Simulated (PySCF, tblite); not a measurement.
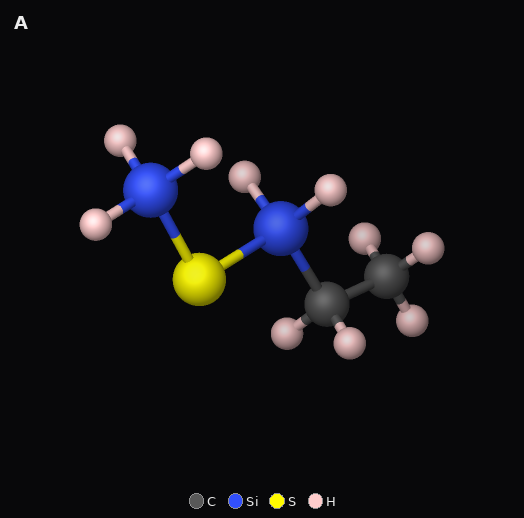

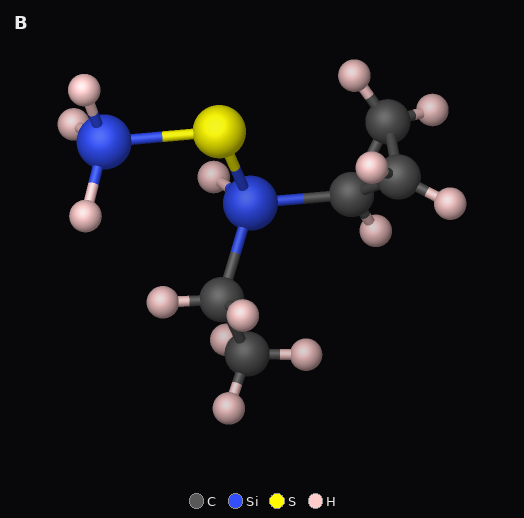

Two related species, optimised with GFN2-xTB; properties computed with PySCF 2.14.0. Both: charge 0, singlet.

Question. What are A and B?

Answer. A is C2H10SSi2 (CC[SiH2]S[SiH3]), B is C5H14SSi2 (CC[Si@@H](S[SiH3])C1CC1).

Compare them. With PBE0/pcSseg-1: dipole moment (D), HOMO–LUMO gap (eV), HOMO energy (Kohn–Sham orbital) (eV), shielding of S (ppm), Hirshfeld charge of S (e), IAO charge of S (e). With GFN2-xTB: mean S–Si length (Å).

```json
{"quantity": "dipole moment (D)", "A": "1.43", "B": "1.67"}
{"quantity": "HOMO–LUMO gap (eV)", "A": "7.18", "B": "7.20"}
{"quantity": "HOMO energy (Kohn–Sham orbital) (eV)", "A": "−7.18", "B": "−7.07"}
{"quantity": "shielding of S (ppm)", "A": "839.8", "B": "830.8"}
{"quantity": "Hirshfeld charge of S (e)", "A": "−0.19", "B": "−0.17"}
{"quantity": "IAO charge of S (e)", "A": "−0.44", "B": "−0.46"}
{"quantity": "mean S–Si length (Å)", "A": "2.146", "B": "2.152"}
```

Each is one conformer, and GFN2-xTB frequency runs at these geometries show minima.

The geometry is semi-empirical. Around Si such bond lengths and angles can be off by a tenth of an ångström or more and by several degrees, and values that hang on the shape move with them.

Wall time of the runs with 15 to 22 atoms in the input: PBE0/pcSseg-1 NMR shielding in PySCF (2 runs), 58 s to 3.1 min each. They ran on one thread of Intel Xeon at 2.5 GHz. The hosts were shared with other jobs, which can slow a run.
